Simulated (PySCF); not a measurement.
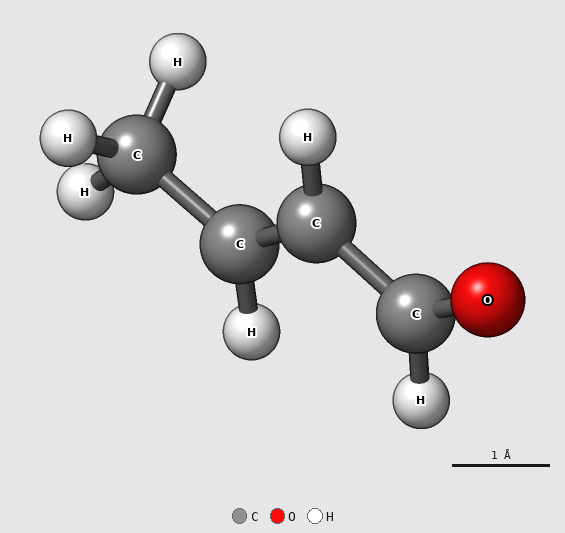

**Figure 1.** The input geometry (ball-and-stick view, seen at a tilt).

## C₄H₆O: single-point calculation

- system: C₄H₆O (trans-Crotonaldehyde)
- method: wB97M-V/def2-SVP, RKS (PySCF 2.14.0)

The geometry comes from this level: GFN2-xTB.

## The input (calc.py)
```python
# trans-Crotonaldehyde
from pyscf import gto, dft

mol = gto.M(
    atom='''
C     -0.408880     0.395320     1.663270
C     -0.032690    -0.324060     0.414910
C      0.117700     0.263550    -0.773820
C      0.486280    -0.479280    -1.970250
O      0.636050    -0.002280    -3.067330
H      0.316320     1.178750     1.880530
H     -1.377400     0.879250     1.541540
H     -0.459940    -0.280170     2.511920
H      0.125010    -1.392750     0.493560
H     -0.029790     1.327850    -0.897460
H      0.627340    -1.566190    -1.796850
''',
    max_memory=1860,
    basis='def2-svp',
    verbose=3,
    charge=0,
)

calc0 = dft.RKS(mol)
calc0.xc = 'wb97m-v'
calc0.grids.level = 5
calc0.conv_tol = 1e-10
calc0.nlcgrids.level = 1
calc0.kernel()
if not calc0.converged:
    calc0 = calc0.newton().run(calc0.mo_coeff, calc0.mo_occ)

etot = calc0.e_tot
print('E(%s) = %.9f' % ('WB97M-V', etot))
```

Run on 1 thread of Arm Neoverse V1, 24 GiB of memory available, shared host.

Run as:
```bash
OMP_NUM_THREADS=1 python calc.py
```

## What the program printed
```
[file] SyntaxWarning: invalid escape sequence '\W'
  S = {(paw_set(r)[0], bool(re.search(r"spin_orbit\W+true|paw_fr", str((r.get("files") or {}).get("input") or "")) or re.search("(?i)spin.orbit\W+(value\W+)?(true|yes)|value\W+spin-orbit", json.dumps(r.get("inputs"), default=str)))) for r in records}
converged SCF energy = -230.949591451206
E(WB97M-V) = -230.949591451
```

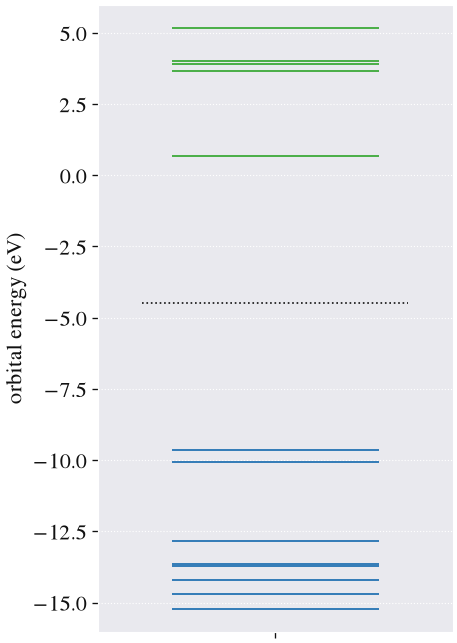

**Figure 2.** Orbital energies near the frontier; the dotted line parts filled from empty levels, and levels within 0.02 eV of each other stand side by side. Highest filled −9.63 eV, lowest empty 0.69 eV, 10.32 eV apart.

## Key numbers

| quantity | value |
| --- | --- |
| outcome | converged |
| total energy | −230.949591 hartree |
| basis functions | 100 |
| HOMO | −9.63 eV |
| LUMO | 0.69 eV |
| dipole moment | 3.74 D |
| wall time | 2.7 min |
| peak memory | 0.57 GiB |
